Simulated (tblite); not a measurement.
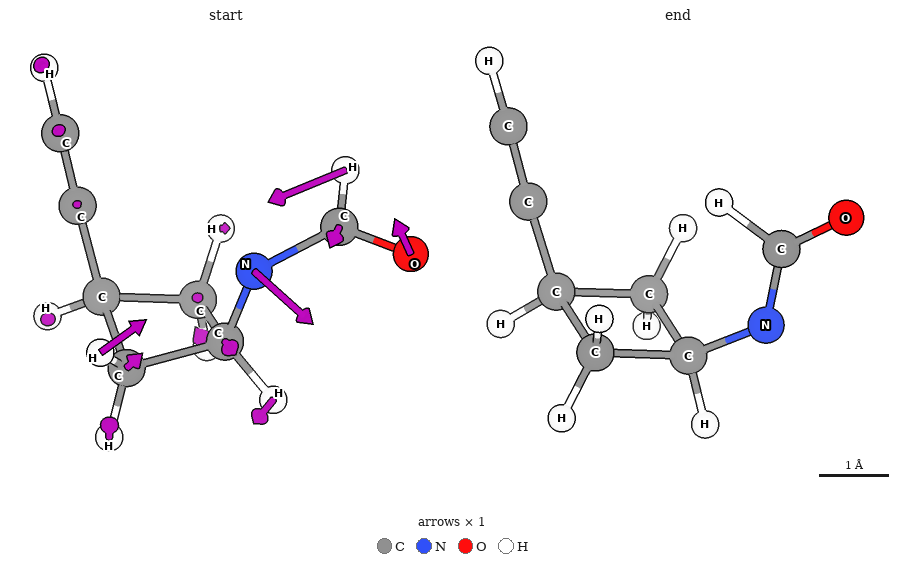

The structure of C$_{7}$H$_{8}$NO (multiplicity 2) before (left) and after (right) a relaxation, at one scale. The purple arrows give the displacements, at their true length.

The picture is a ball-and-stick view, seen at a tilt.

Computed with GFN2-xTB geometry optimisation, gas phase in tblite 0.8.0. 

**Describe what moved and what it gained.**

The largest move after the best rigid fit is that of an H atom, 1.52 Å. Largest moves by element: H 1.52 Å, N 1.31 Å, O 0.64 Å, C 0.44 Å. Near-neighbour distances that change, for instance: C–N 1.427 → 1.283 Å, C–H 1.073 → 1.139 Å, C–O 1.273 → 1.210 Å, C–C 1.488 → 1.443 Å. Among the angles between lasting bonds that change: N–C–O 119.4° → 134.1°, C–N–C 118.5° → 130.2°, N–C–H 122.1° → 110.4°. Among other motions, torsion angles change about C–N by about 120°, C–N by about 85°. Over 87 geometry steps the energy falls by 1.344 eV. The run took 0.5 s on 1 thread of Arm Neoverse V2, on a shared host.
